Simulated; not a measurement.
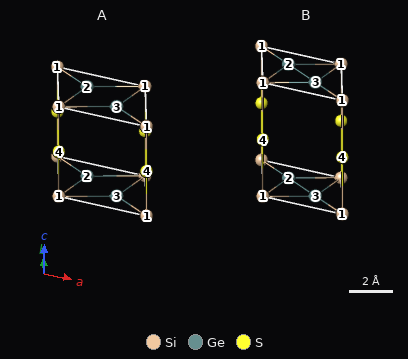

Two geometries of solid SiGe2S (a generated structure, set up in P6/mmm) (coarse preliminary run), drawn at one scale. One is the start of a relaxation, the other its converged end. Style: ball-and-stick. Shown: the cell of the calculation, from a free direction.

Theory: DFT PBE, scalar-relativistic, plane waves, PAW. (plane-wave cutoff 420 eV; k-point mesh 6 × 6 × 4; occupations gaussian; smearing width 0.1 eV; no spin polarisation; cell and atoms relaxed; force threshold 0.04 eV/Å; at most 70 steps)

Which of the two is the end point?

Structure A is the relaxed one. The energy falls by 2.197 eV per cell of the calculation in 7 accepted moves (8 points after the start). All forces vanish by symmetry, so only the cell relaxes. The pressure goes from 6.21 to 0.14 GPa. At 1 point the geometry stayed and the basis and grid were re-selected for the new cell (energy shift of 5.9 meV per cell of the calculation at most each time). No atom moves by more than 0.005 Å relative to the cell. The volume changes by −4.6 %, with a = b 4.298 → 4.735 Å (+10.2 %), c 5.839 → 4.593 Å (−21.3 %). Near-neighbour distances that change, for instance: Si1–S4 2.920 → 2.296 Å, Ge2–Ge3 2.482 → 2.734 Å, Si1–Ge2 2.482 → 2.734 Å. The space group stays P6/mmm (No. 191). Cost: 24 s on 1 thread of Arm Neoverse V2, on a shared host, peak memory 0.36 GiB.
